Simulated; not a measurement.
# SrCl2 (111) on Al(111): work function and capacitance, part 2 of 5

Wanted: Δφ, ε and EOT of SrCl2 (111) on Al(111).

Plane-wave DFT, PBE-D3(BJ), built-in PAW.

So far, work function, upper face (eV): step 2 (the bare metal) 4.03.

### 3. Film on the metal, relaxed, 15 atoms, units 1

System of this step: 1 unit of SrCl2 (111) on Al(111). The cell holds 15 atoms: 12 Al, 2 Cl and 1 Sr. Its edges and angles: a = 4.936 Å, b = 4.936 Å, c = 28.931 Å, α = 90.0°, β = 90.0°, γ = 120.0°. Regions: metal, 12 atoms (12 Al); film, 3 atoms (2 Cl and 1 Sr). Vacuum lies along c.

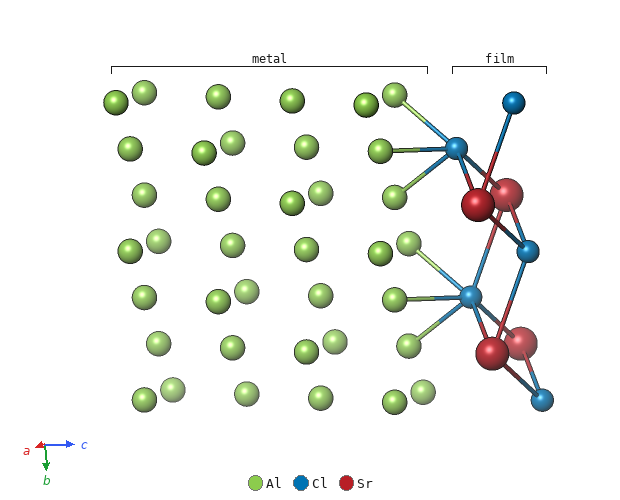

The cell of this step (aluminium green, chlorine blue, strontium red). Bonds to atoms that aren't drawn are left out. 1×2×1 cells are drawn. Some periodic images of atoms are drawn too.

The structure is relaxed first, because levels and dipoles at a surface follow the positions of the outer atoms.

The input, input.yaml:

```yaml
crystal:
  lattice:
    - [4.93560533, 0.0, 0.0]
    - [-2.46780267, 4.2743596, 0.0]
    - [0.0, 0.0, 28.9309277507]
  atoms:
    - { symbol: Al, position: [0.0, 0.0, 0.3110857722] }
    - { symbol: Al, position: [0.33333333, 0.66666667, 0.3110857722] }
    - { symbol: Al, position: [0.66666667, 0.33333333, 0.3110857722] }
    - { symbol: Al, position: [0.0, 0.33333333, 0.3922304832] }
    - { symbol: Al, position: [0.33333333, 0.0, 0.3922304832] }
    - { symbol: Al, position: [0.66666667, 0.66666667, 0.3922304832] }
    - { symbol: Al, position: [0.0, 0.66666667, 0.4733751941] }
    - { symbol: Al, position: [0.33333333, 0.33333333, 0.4733751941] }
    - { symbol: Al, position: [0.66666667, 0.0, 0.4733751941] }
    - { symbol: Al, position: [0.0, 0.0, 0.5545199051] }
    - { symbol: Al, position: [0.33333333, 0.66666667, 0.5545199051] }
    - { symbol: Al, position: [0.66666667, 0.33333333, 0.5545199051] }
    - { symbol: Cl, position: [0.3333333333, 0.3333333333, 0.6192672238] }
    - { symbol: Sr, position: [0.9999999933, 0.6666666733, 0.6540907258] }
    - { symbol: Cl, position: [0.6666666633, 3.3e-09, 0.6889142278] }
kpoints:
  mp_grid: { grid: [12, 12, 1] }
hamiltonian:
  xc: pbe
  dispersion: d3bj
scf:
  occupations: { method: fermi_dirac, width: 0.1 }
  convergence: { dr2_threshold: 1.0e-09 }
efield:
  axis: 3
  dipole_correction: true
  ramp_position: 0.97
  ramp_width: 0.06
relax:
  f_tol: 0.01
  max_steps: 90
  constraints: [{ sites: [0, 1, 2, 3, 4, 5] }]
output:
  write_potential: true
  write_density: true
  volumetric_format: npy
```

Started as:

```sh
$ dft run input.yaml --threads 4 --pin off --max-ram 12288MiB --backend cpu --events-out ev --progress --plain --runs-dir out
```

Numbers of over 12 decimals in the logs are rounded to 6 here.

What it wrote:

```text
[...]
Crystal: 15 atoms, lattice volume = 610.343 Å³
Basis set: ecut = 420 eV, 11959 PW (Γ), exchange–correlation on 72×72×400 points (8 copies of the dense FFT grid, shifted against one another)
Bands: 45, of which v1, the nominal top of the filled ones, is band 30 counted from 1 (29 counted from 0)
Symmetry: 3 space group operations
[...]
k-points: 26 of 144 (time reversal used)
[...]
SCF iter   1: F=—  HF=-12160.685442 eV  |F-HF|=—  |Δ(HF+E_count)|=         —  Δρ=1.74e-3  dr2=2.53e-1  ethr=1.77e-3  p=0.077 e·Å  D=2.27e-2 V/Å  ΔV_dip=-0.66 eV  dr2_dipole=1.03e-2  V_vac-E_F(+/−)=3.34/4.00 eV  ⟨swp⟩=16.7  Hψ=9086  notcnv=0
[...]
SCF iter   9: F=-12160.680877 eV  HF=-12160.680877 eV  |F-HF|=3.06e-9  |Δ(HF+E_count)|=   1.70e-8  Δρ=2.63e-7  dr2=8.95e-10  ethr=1.67e-12  p=0.107 e·Å  D=3.19e-2 V/Å  ΔV_dip=-0.92 eV  dr2_dipole=5.19e-11  V_vac-E_F(+/−)=3.13/4.05 eV  ⟨swp⟩=9.1  Hψ=9366  notcnv=0
SCF 1 converged in 9 iterations: F = -12160.680877 eV  dr2 = 8.95e-10
[...]
relax step   1: F+E_penalty+E_count = -12160.68087724 eV  Δ(F+E_penalty+E_count) = +0.000e0 eV  max|allowed force component| = 2.593e0 eV/Å  Δτ_max = 0.0000 Å  (9 SCF iters, accepted)
[...]
SCF iter  10: F=-12161.316335 eV  HF=-12161.316335 eV  |F-HF|=1.24e-9  |Δ(HF+E_count)|=   8.71e-9  Δρ=1.44e-7  dr2=1.59e-10  ethr=1.67e-12  p=0.116 e·Å  D=3.43e-2 V/Å  ΔV_dip=-0.99 eV  dr2_dipole=2.49e-14  V_vac-E_F(+/−)=3.02/4.01 eV  ⟨swp⟩=10.5  Hψ=8244  notcnv=0
SCF 2 converged in 10 iterations: F = -12161.316335 eV  dr2 = 1.59e-10
relax step   2: F+E_penalty+E_count = -12161.31633498 eV  Δ(F+E_penalty+E_count) = -6.355e-1 eV  max|allowed force component| = 1.744e0 eV/Å  Δτ_max = 0.1922 Å  (10 SCF iters, accepted)
[...]
SCF iter   1: F=—  HF=-12161.706667 eV  |F-HF|=—  |Δ(HF+E_count)|=         —  Δρ=2.59e-3  dr2=5.20e-1  ethr=6.07e-4  p=0.116 e·Å  D=3.43e-2 V/Å  ΔV_dip=-0.99 eV  dr2_dipole=2.91e-1  V_vac-E_F(+/−)=3.07/4.06 eV  ⟨swp⟩=1.4  Hψ=4566  notcnv=0  defer=24
[...]
eigensolver tolerance schedule calibrated: the retry pair's looser diagonalisation under-reported the residual by θ = 0.30 (0.42/decade); ethr = c·dr2/N_el runs at the constant in force after the calibration composes with the one it found (an armed cap, an earlier calibration), c = 5.6e-3
[...]
SCF iter   2: F=—  HF=-12161.655252 eV  |F-HF|=—  |Δ(HF+E_count)|=   5.14e-2  Δρ=2.11e-3  dr2=4.54e-2  ethr=4.83e-5  p=0.019 e·Å  D=5.78e-3 V/Å  ΔV_dip=-0.17 eV  dr2_dipole=8.31e-5  V_vac-E_F(+/−)=3.84/4.01 eV  ⟨swp⟩=4.5  Hψ=3310  notcnv=0  defer=24
[...]
SCF iter  10: F=-12161.641479 eV  HF=-12161.641479 eV  |F-HF|=1.32e-9  |Δ(HF+E_count)|=   5.29e-9  Δρ=1.91e-7  dr2=4.58e-10  ethr=1.00e-12  p=0.022 e·Å  D=6.51e-3 V/Å  ΔV_dip=-0.19 eV  dr2_dipole=8.26e-12  V_vac-E_F(+/−)=3.79/3.98 eV  ⟨swp⟩=11.0  Hψ=8041  notcnv=0
SCF 3 converged in 10 iterations: F = -12161.641479 eV  dr2 = 4.58e-10
relax step   3: F+E_penalty+E_count = -12161.64147862 eV  Δ(F+E_penalty+E_count) = -3.251e-1 eV  max|allowed force component| = 7.338e-1 eV/Å  Δτ_max = 0.1949 Å  (10 SCF iters, accepted)
[...]
relax step   4: F+E_penalty+E_count = -12161.77406176 eV  Δ(F+E_penalty+E_count) = -1.326e-1 eV  max|allowed force component| = 2.084e-1 eV/Å  Δτ_max = 0.1946 Å  (10 SCF iters, accepted)
[...]
relax step   5: F+E_penalty+E_count = -12161.84570478 eV  Δ(F+E_penalty+E_count) = -7.164e-2 eV  max|allowed force component| = 1.280e-1 eV/Å  Δτ_max = 0.1947 Å  (10 SCF iters, accepted)
[...]
relax step   6: F+E_penalty+E_count = -12161.88327374 eV  Δ(F+E_penalty+E_count) = -3.757e-2 eV  max|allowed force component| = 8.592e-2 eV/Å  Δτ_max = 0.1943 Å  (10 SCF iters, accepted)
[...]
relax step   7: F+E_penalty+E_count = -12161.90278363 eV  Δ(F+E_penalty+E_count) = -1.951e-2 eV  max|allowed force component| = 6.191e-2 eV/Å  Δτ_max = 0.2000 Å  (10 SCF iters, accepted)
[...]
relax step   8: F+E_penalty+E_count = -12161.90650939 eV  Δ(F+E_penalty+E_count) = -3.726e-3 eV  max|allowed force component| = 1.256e-1 eV/Å  Δτ_max = 0.1980 Å  (10 SCF iters, accepted)
[...]
relax step   9: F+E_penalty+E_count = -12161.90924272 eV  Δ(F+E_penalty+E_count) = -2.733e-3 eV  max|allowed force component| = 1.662e-2 eV/Å  Δτ_max = 0.0384 Å  (9 SCF iters, accepted)
SCF iter   1: F=—  HF=-12161.909102 eV  |F-HF|=—  |Δ(HF+E_count)|=         —  Δρ=4.76e-5  dr2=7.75e-5  ethr=1.73e-6  p=-0.009 e·Å  D=-2.66e-3 V/Å  ΔV_dip=0.08 eV  dr2_dipole=2.14e-6  V_vac-E_F(+/−)=4.07/3.99 eV  ⟨swp⟩=2.2  Hψ=2229  notcnv=0  defer=34
[...]
SCF iter   7: F=-12161.909290 eV  HF=-12161.909290 eV  |F-HF|=7.62e-10  |Δ(HF+E_count)|=   1.96e-9  Δρ=1.33e-7  dr2=3.07e-10  ethr=1.67e-12  p=-0.008 e·Å  D=-2.42e-3 V/Å  ΔV_dip=0.07 eV  dr2_dipole=7.38e-13  V_vac-E_F(+/−)=4.06/3.99 eV  ⟨swp⟩=9.9  Hψ=7744  notcnv=0
SCF 10 converged in 7 iterations: F = -12161.909290 eV  dr2 = 3.07e-10
relax step  10: F+E_penalty+E_count = -12161.90928972 eV  Δ(F+E_penalty+E_count) = -4.700e-5 eV  max|allowed force component| = 9.097e-4 eV/Å  Δτ_max = 0.0026 Å  (7 SCF iters, accepted)
NSCF: frozen V_eff on 26 k-points
[...]
SCF converged after 7 iterations
Free energy (F): -12161.909290 eV
[...]
Internal energy: -12161.715188 eV  (E = F + TS)
E sigma→0 (E₀):  -12161.812239 eV
Entropy (-TS):   -0.194102 eV (-12.940 meV/atom)
Fermi energy:    1.333329 eV
Dipole field:    D = -0.002421 V/Å  (p = -0.008165 e·Å, saw-weighted, corrected)
Work function:   Φ+ = 4.0606 eV   Φ− = 3.9906 eV
[...]
--- Forces (eV/Å), atoms counted from 1 ---
  atom   1  Al    -0.00635375    -0.00904189     0.12171048
  atom   2  Al    -0.00465363     0.01002345     0.12171048
  atom   3  Al     0.01100738    -0.00098156     0.12171048
  atom   4  Al     0.01352747    -0.00250991    -0.12098428
  atom   5  Al    -0.00459009     0.01297009    -0.12098428
  atom   6  Al    -0.00893738    -0.01046018    -0.12098428
  atom   7  Al     0.00000000     0.00000000    -0.00090966
  atom   8  Al     0.00000000     0.00000000    -0.00018942
  atom   9  Al     0.00000000     0.00000000    -0.00057564
  atom  10  Al     0.00030528     0.00008218    -0.00002532
  atom  11  Al    -0.00008147    -0.00030547    -0.00002532
  atom  12  Al    -0.00022381     0.00022329    -0.00002532
  atom  13  Cl    -0.00000000    -0.00000000    -0.00027916
  atom  14  Sr     0.00000000     0.00000000    -0.00010945
  atom  15  Cl     0.00000000     0.00000000    -0.00002733
  max |Σ_I F_I| component: 1.20e-5 eV/Å
--- Band table (eV; the first three rows and the last of 26) ---
  k-point 0: bands = [... 26 lower, -0.7241, -0.6039, -0.6039, 0.6573, 0.6606, 0.6606, 0.6721, 0.9827, ... 11 higher]
  k-point 1: bands = [... 26 lower, -0.4485, -0.0508, -0.0197, 0.1996, 0.6034, 0.7039, 1.0238, 1.2246, ... 11 higher]
  k-point 2: bands = [... 26 lower, -0.3131, 0.1840, 0.4572, 0.8275, 0.8842, 1.1787, 1.3693, 1.6216, ... 11 higher]
  k-point 25: bands = [... 26 lower, 0.4871, 0.9043, 0.9225, 0.9813, 1.9536, 1.9615, 1.9810, 3.1839, ... 11 higher]
--- Relaxed structure (10 steps of the walk, 10 accepted, 0 SCFs on fresh bases) ---
  F+E_penalty+E_count = -12161.90928972 eV   max|allowed force component| = 9.097e-4 eV/Å
  atoms:
    - { symbol: Al, position: [-3.333333315542259e-9, -3.333333351215834e-9, 0.311086] }
    - { symbol: Al, position: [0.333333, 0.66666667, 0.311086] }
    - { symbol: Al, position: [0.666667, 0.333333, 0.311086] }
    - { symbol: Al, position: [5.551115123125783e-17, 0.333333, 0.392230] }
    - { symbol: Al, position: [0.333333, -1.1333027089178572e-18, 0.392230] }
    - { symbol: Al, position: [0.666667, 0.666667, 0.392230] }
    - { symbol: Al, position: [1.6653345369377348e-16, 0.666667, 0.470269] }
    - { symbol: Al, position: [0.333333, 0.333333, 0.470194] }
    - { symbol: Al, position: [0.666667, -1.1333027864660396e-18, 0.470078] }
    - { symbol: Al, position: [-0.00144045, -0.00175244, 0.549826] }
    - { symbol: Al, position: [0.333021, 0.668107, 0.549826] }
    - { symbol: Al, position: [0.668419, 0.333645, 0.549826] }
    - { symbol: Cl, position: [0.333333, 0.333333, 0.654715] }
    - { symbol: Sr, position: [1.000000, 0.666667, 0.688969] }
    - { symbol: Cl, position: [0.666667, -3.513238188265265e-17, 0.727328] }
```

Wall time 3.2 min (4 threads of Arm Neoverse V1, shared host); peak memory 1.2 GiB; 13 min of CPU time.

Relaxation path:

| step | energy less that of the first step (eV) | largest force component (eV/Å) |
| --- | --- | --- |
| 1 | 0.0000 | 2.5931 |
| 2 | -0.6355 | 1.7442 |
| 3 | -0.9606 | 0.7338 |
| 4 | -1.0932 | 0.2084 |
| 5 | -1.1648 | 0.1280 |
| 6 | -1.2024 | 0.0859 |
| 7 | -1.2219 | 0.0619 |
| 8 | -1.2256 | 0.1256 |
| 9 | -1.2284 | 0.0166 |
| 10 | -1.2284 | 0.0009 |

The run keeps the 3 symmetry operations that it works with, so distortions that break them were not tested.

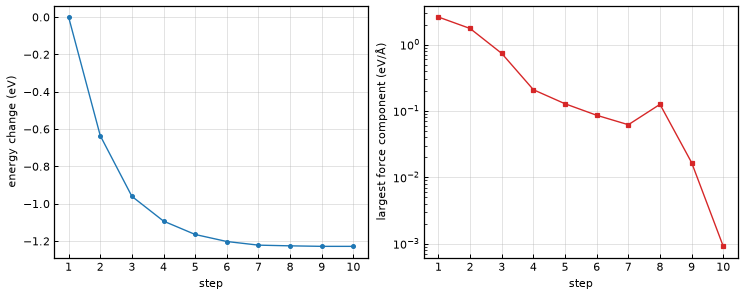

Energy and largest force along the relaxation.

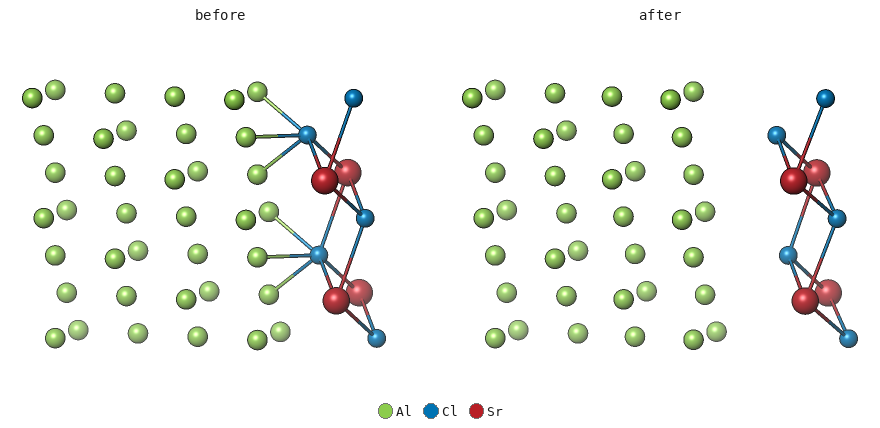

The structure before and after the relaxation, drawn at the same scale. Bonds to atoms that aren't drawn are left out.

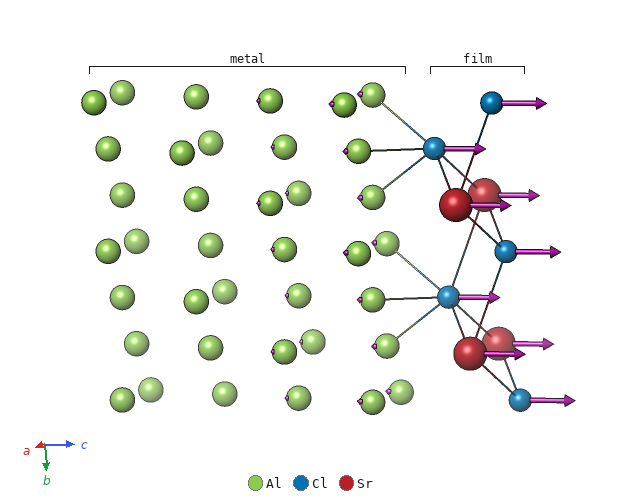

Displacements in the relaxation, exaggerated; the longest in the cell stands for 1.11 Å. Bonds to atoms that aren't drawn are left out. 1×2×1 cells are drawn. Some periodic images of atoms are drawn too.

The atoms that moved most (Å):

| atom | dx | dy | dz | length |
| --- | --- | --- | --- | --- |
| Cl15 | 0.000 | 0.000 | 1.111 | 1.111 |
| Cl13 | 0.000 | 0.000 | 1.026 | 1.026 |
| Sr14 | 0.000 | 0.000 | 1.009 | 1.009 |
| Al10 | -0.003 | -0.007 | -0.136 | 0.136 |
| Al12 | 0.008 | 0.001 | -0.136 | 0.136 |
| Al11 | -0.005 | 0.006 | -0.136 | 0.136 |
| Al9 | 0.000 | 0.000 | -0.095 | 0.095 |
| Al8 | 0.000 | 0.000 | -0.092 | 0.092 |

This step gave:

```
energy at zero smearing        : -12161.8122 eV
work function, upper face      : 4.061 eV
work function, lower face      : 3.991 eV
dipole along the normal        : -0.008165 e·Å
step between the vacuum levels : 0.07003 eV
```

Running mean over 2.348 and then 4.03 Å of the planar mean; the ramp of the sawtooth is left out. Table of electron's electrostatic potential energy less the Fermi level by z:

| z (Å) | electron's electrostatic potential energy less the Fermi level (eV) |
| --- | --- |
| 4 | 3.98 |
| 6 | 3.09 |
| 8 | -0.850 |
| 10 | -4.31 |
| 12 | -4.80 |
| 14 | -4.81 |
| 16 | -3.16 |
| 18 | -2.80 |
| 20 | -3.56 |
| 22 | 0.0547 |
| 24 | 3.71 |

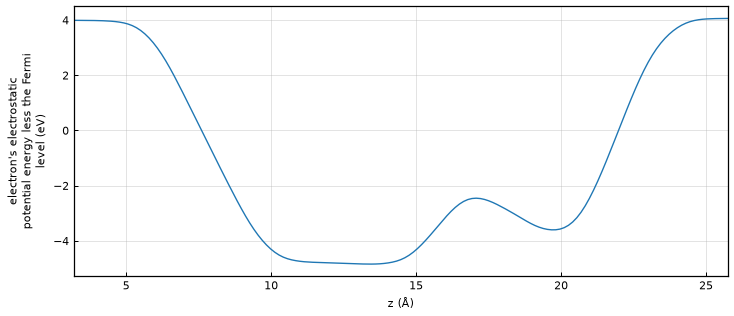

Electron's electrostatic potential energy less the Fermi level against z.

The relaxation took 10 steps and lowered the energy by 1.2 eV; the largest force on the free atoms ends at 9.1e-4 eV/Å.

The work function is now 4.06 eV, +0.03 eV from the bare metal.

### 4. Single point, 15 atoms, units 1, field 0.1 V/Å

A sawtooth potential applies the field, turning back in the middle of the vacuum. With the dipole correction the typed value is the field outside the slab. The induced dipole is small, so the SCF threshold is tight.

The input, input.yaml:

```yaml
crystal:
  lattice:
    - [4.9356053307, 2.9e-09, 0.0]
    - [-2.4678026678, 4.274359598, 0.0]
    - [0.0, 0.0, 28.9309277507]
  atoms:
    - { symbol: Al, position: [-3.3e-09, -3.3e-09, 0.3110857722] }
    - { symbol: Al, position: [0.3333333333, 0.66666667, 0.3110857722] }
    - { symbol: Al, position: [0.66666667, 0.3333333333, 0.3110857722] }
    - { symbol: Al, position: [0.0, 0.3333333333, 0.3922304832] }
    - { symbol: Al, position: [0.3333333333, 0.0, 0.3922304832] }
    - { symbol: Al, position: [0.6666666667, 0.6666666667, 0.3922304832] }
    - { symbol: Al, position: [0.0, 0.6666666667, 0.4702691587] }
    - { symbol: Al, position: [0.3333333333, 0.3333333333, 0.4701941889] }
    - { symbol: Al, position: [0.6666666667, 0.0, 0.4700777804] }
    - { symbol: Al, position: [-0.0014404517, -0.0017524381, 0.5498264986] }
    - { symbol: Al, position: [0.333021347, 0.6681071184, 0.5498264986] }
    - { symbol: Al, position: [0.6684191048, 0.3336453197, 0.5498264986] }
    - { symbol: Cl, position: [0.3333333333, 0.3333333333, 0.6547146456] }
    - { symbol: Sr, position: [1.0, 0.6666666667, 0.6889689227] }
    - { symbol: Cl, position: [0.6666666667, 0.0, 0.727327985] }
kpoints:
  mp_grid: { grid: [12, 12, 1] }
hamiltonian:
  xc: pbe
  dispersion: d3bj
scf:
  occupations: { method: fermi_dirac, width: 0.1 }
  convergence: { dr2_threshold: 1.0e-10 }
efield:
  axis: 3
  dipole_correction: true
  ramp_position: 0.97
  ramp_width: 0.06
  amplitude: 0.1
output:
  write_potential: true
  write_density: true
  volumetric_format: npy
```

What it wrote:

```text
[...]
Crystal: 15 atoms, lattice volume = 610.343 Å³
Basis set: ecut = 420 eV, 11959 PW (Γ)
Bands: 45, of which v1, the nominal top of the filled ones, is band 30 counted from 1 (29 counted from 0)
Symmetry: 3 space group operations
[...]
k-points: 26 of 144 (time reversal used)
[...]
SCF iter   1: F=—  HF=-12164.286271 eV  |F-HF|=—  |Δ(HF+E_count)|=         —  Δρ=1.99e-2  dr2=1.65e1  ethr=3.10e-3  p=0.170 e·Å  D=5.03e-2 V/Å  ΔV_dip=-1.46 eV  dr2_dipole=1.54e-2  V_vac-E_F(+/−)=7.13/5.93 eV  ⟨swp⟩=14.1  Hψ=8207  notcnv=0  defer=14
[...]
SCF iter  13: F=-12161.916062 eV  HF=-12161.916062 eV  |F-HF|=4.00e-11  |Δ(HF+E_count)|=  7.46e-11  Δρ=5.55e-8  dr2=2.71e-11  ethr=1.00e-12  p=0.147 e·Å  D=4.35e-2 V/Å  ΔV_dip=-1.26 eV  dr2_dipole=1.17e-13  V_vac-E_F(+/−)=4.76/3.35 eV  ⟨swp⟩=25.7  Hψ=6798  notcnv=0
SCF 1 converged in 13 iterations: F = -12161.916062 eV  dr2 = 2.71e-11
[...]
SCF converged after 13 iterations
Free energy (F): -12161.916062 eV
[...]
Internal energy: -12161.721904 eV  (E = F + TS)
E sigma→0 (E₀):  -12161.818983 eV
Entropy (-TS):   -0.194158 eV (-12.944 meV/atom)
Fermi energy:    1.292540 eV
Dipole field:    D = 0.043517 V/Å  (p = 0.146781 e·Å, saw-weighted, corrected)
Work function:   not extracted (applied field tilts the vacuum); planar V_es + V_field profile in the machine report
[...]
--- Band table (eV; the first three rows and the last of 26) ---
  k-point 0: bands = [... 26 lower, -0.7636, -0.6445, -0.6445, 0.6159, 0.6207, 0.6207, 0.6307, 0.9421, ... 11 higher]
  k-point 1: bands = [... 26 lower, -0.4891, -0.0914, -0.0603, 0.1590, 0.5628, 0.6632, 0.9829, 1.1838, ... 11 higher]
  k-point 2: bands = [... 26 lower, -0.3538, 0.1434, 0.4166, 0.7868, 0.8435, 1.1371, 1.3287, 1.5809, ... 11 higher]
  k-point 25: bands = [... 26 lower, 0.4472, 0.8639, 0.8817, 0.9407, 1.9130, 1.9207, 1.9403, 3.1528, ... 11 higher]
```

Elapsed: 38 s, on 4 threads; peak memory 1.4 GiB.

In the SCF lines HF is the Harris–Foulkes energy and dr2 the Hartree energy of the density residual, in eV; the loop may stop once dr2 is under the threshold and the program's other checks hold. Hψ counts applications of the Hamiltonian.

This step gave:

```yaml
energy_at_zero_smearing: -12161.8190 eV
dipole_along_the_normal: 0.1468 e·Å
```

The dipole is 0.147 e·Å.

[end of part 2 of 5]

[Logs are printed without paths, hosts, clocks, repeated set-up lines and the standing remarks that a program may print on its own settings, such as how far it seeks lower states.]

[Hosts, paths, dates, database ids (printed as entryN), source tags and the programs' standing remarks are cut or masked in the printed files.]

[Maps of the electrostatic potential energy from the program leave out the sawtooth potential of an applied field or a dipole correction, so their vacuum need not be flat; planar profiles and work functions include it.]
